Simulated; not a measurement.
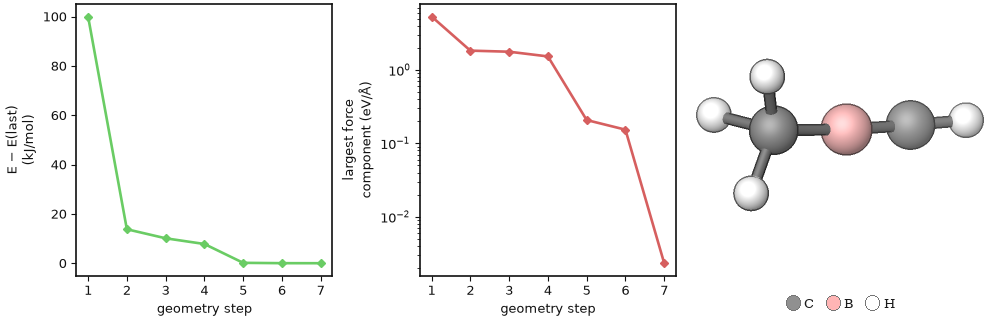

Beside the plot: the molecule at the start.

History of a geometry optimisation.

```
crystal:
  periodic: [false, false, false]
  atoms:
    - {symbol: C, position_ang: [-1.553375, -1.185821, -0.251258]}
    - {symbol: B, position_ang: [-0.495241, -0.328888, -0.118390]}
    - {symbol: C, position_ang: [0.705876, 0.658568, 0.111243]}
    - {symbol: H, position_ang: [-2.480461, -1.595237, -0.280827]}
    - {symbol: H, position_ang: [1.106135, 1.325855, -0.821991]}
    - {symbol: H, position_ang: [0.773512, 1.160045, 1.135487]}
    - {symbol: H, position_ang: [1.718243, -0.203648, 0.223156]}
basis:
  gaussian: {orbitals: def2-SVP}
total_charge: -1
hamiltonian: {xc: pbe0, dispersion: d4}
relax: {f_tol: 0.05, max_steps: 80, max_displacement: 0.2}
```

Launched with:
```bash
dft run in.yaml --threads 2 --pin off --events-out ev --progress --plain --max-ram 3481MiB
```

Question: How did the optimisation end?

Answer: The optimisation met its thresholds at geometry 7, counting the start as the first. The energy fell by about 100 kJ/mol from the first step to the last. The largest force on an atom goes from about 5.3 eV/Å at the start to 2.3 × 10⁻³ eV/Å at the end.

Cost: the calculation behind this (7 atoms in its input) needed 3.7 s of wall time on 2 threads of Intel Xeon 6975P-C. The host was shared, so the time is rough. The program was a development build.
